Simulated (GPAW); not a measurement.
# Li(110): dipole along the normal against field, fitted and tested on a withheld row

System: Li(110), 7 Li in the cell. Cell as run: a = 3.022, b = 3.022, c = 30.807 Å, angles 90.0, 90.0, 70.5°, 7 atoms. From the study “A 7-layer slab of Li(110) in an electric field”.

Method: GPAW, PAW setups; slab in vacuum, relaxation; induced dipole against applied field (GPAW 26.7.0). Settings shared by all rows: cutoff 400 eV. The two faces differ by 0.054 eV, the step that the slab's dipole makes (e p/(ε0 A) gives 0.058 eV), so the dipole layer is needed. The lowest atoms were held at bulk positions, which alone makes the faces unlike. The in-plane lattice was kept as typed, which isn't the functional's own and leaves some strain; spin-orbit coupling and temperature are left out.

Computed values, one withheld:

```csv
field (V/Å),dipole along the normal (e·Å)
-0.2,-0.1789
-0.1,-0.0881
-0.05,-0.0428
0,?
0.05,0.0479
0.1,0.0933
0.2,0.1840
0.3,0.2749
```

Q: What dipole along the normal should the row at field = 0 V/Å hold? Fit a suitable law to the other rows.

**Law.** In a weak field the induced dipole is proportional to the field, so the points should lie on a straight line whose intercept is the permanent dipole. In symbols, p = c0 + c1 F, with dipole along the normal in e·Å.

**Fit.** Least squares on 7 rows: the means are 0.0428571 for F and 0.0414714 for the value; the sums about the means are Sxx = 0.182143 and Sxy = 0.165284. So c1 = Sxy/Sxx = 0.907439 and c0 = 0.0414714 − c1 × 0.0428571 = 0.0025812.

```csv
field (V/Å),computed,fit,computed − fit
-0.2,-0.1789,-0.17891,0.00001
-0.1,-0.0881,-0.08816,0.00006
-0.05,-0.0428,-0.04279,-0.00001
0.05,0.0479,0.04795,-0.00005
0.1,0.0933,0.09333,-0.00003
0.2,0.1840,0.18407,-0.00007
0.3,0.2749,0.27481,0.00009
```

The slope, 0.907 e Å²/V, is the response of the cell; times 14.40 eV Å it is a polarisability volume α of 13.1 Å³. Over the cell's area of 8.613 Å², 4πα/A = 19.1 Å, which in a slab model is d (1 − 1/ε).

**Prediction.** At field = 0 V/Å the law predicts 0.00258 e·Å. The computed value is 0.0027 e·Å, 0.00012 above the prediction. The row lies between fitted rows, so this is an interpolation. The miss is 2.2 times the rms residual of the fit, 0.00005.

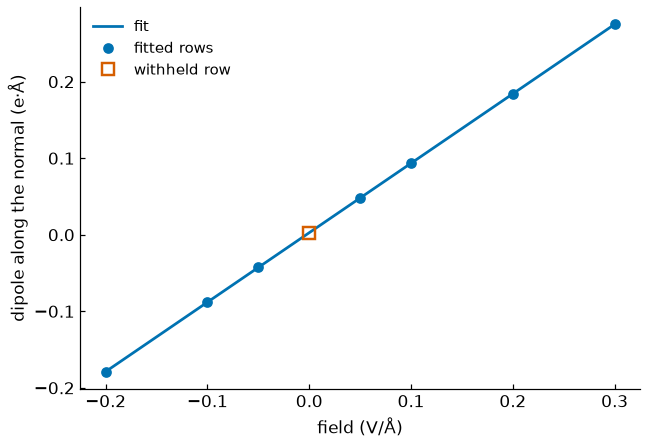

The rows, the fitted law and the withheld row.

Measured cost of this study's runs, whether or not they are used above (GPAW, whole script, PBE, Li, 7 atoms, k-mesh 11×11, cutoff 400 eV): 8 runs, 34 to 60 s each, on 1 thread of Intel Xeon Platinum 8488C (Sapphire Rapids), shared host.

[Logs are printed without paths, hosts, clocks, repeated set-up lines and the standing remarks that a program may print on its own settings, such as how far it seeks lower states.]

[Hosts, paths, dates, database ids (printed as entryN), source tags and the programs' standing remarks are cut or masked in the printed files.]
